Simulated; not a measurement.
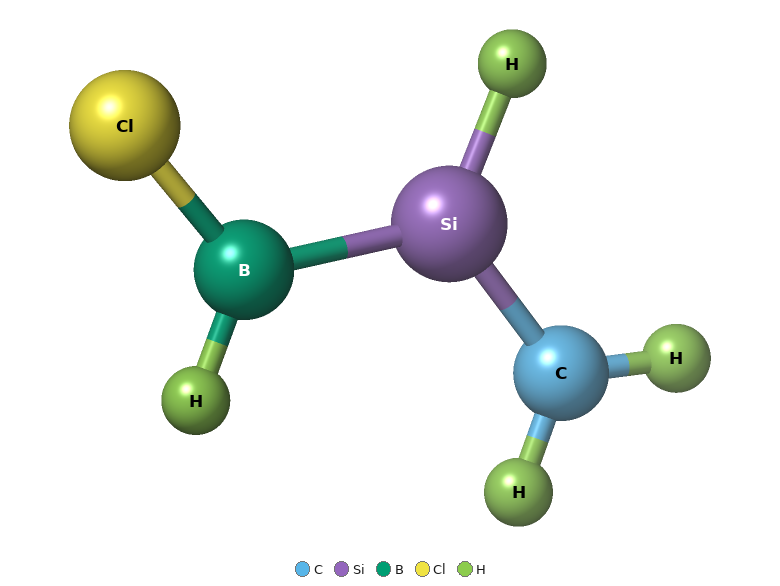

Figure made from data computed with an electronic-structure code.

Rendered structure (ball-and-stick style). Every bond is drawn as one stick, whatever its order.

What does the picture show?

It has 8 atoms: 1 carbon, 4 hydrogen, 1 boron, 1 chlorine and 1 silicon (CH4BClSi). The point group is Cs. All atoms lie on one plane. Coordination: 1 C trigonal planar; 1 Si trigonal planar; 1 B trigonal planar.

Timing: a run of the calculation behind this (8 atoms in its input) took 20 s on 2 threads of Arm Neoverse V2. The host was shared with other jobs. The program was a development build.
